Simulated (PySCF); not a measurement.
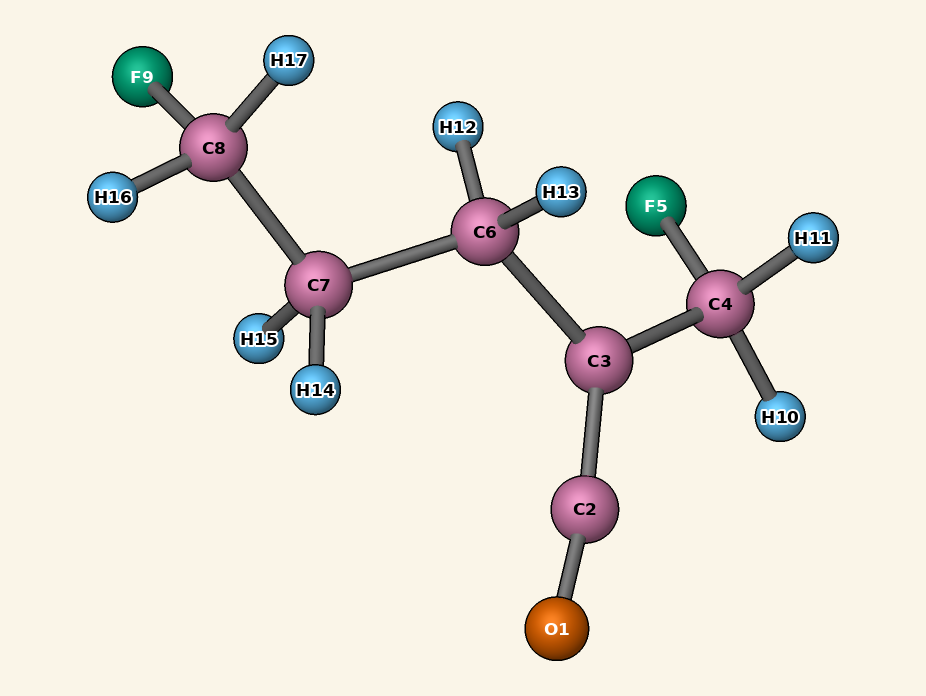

The questions are on isotropic NMR shieldings of the H atoms. Geometry: a frame of a GFN2-xTB molecular-dynamics simulation, not a minimum. Method: GIAO PBE0/pcSseg-1 NMR shielding, non-relativistic, gas phase (PySCF 2.14.0).

List the isotropic NMR shieldings of the H atoms.

```
atom  σ (ppm)
 H10    25.32
 H11    25.42
 H12    27.78
 H13    28.43
 H14    29.41
 H15    27.96
 H16    27.27
 H17    26.46
```

Cost: the PBE0/pcSseg-1 NMR shielding run behind this (17 atoms in its input) needed 77 s on one thread (processor not recorded).
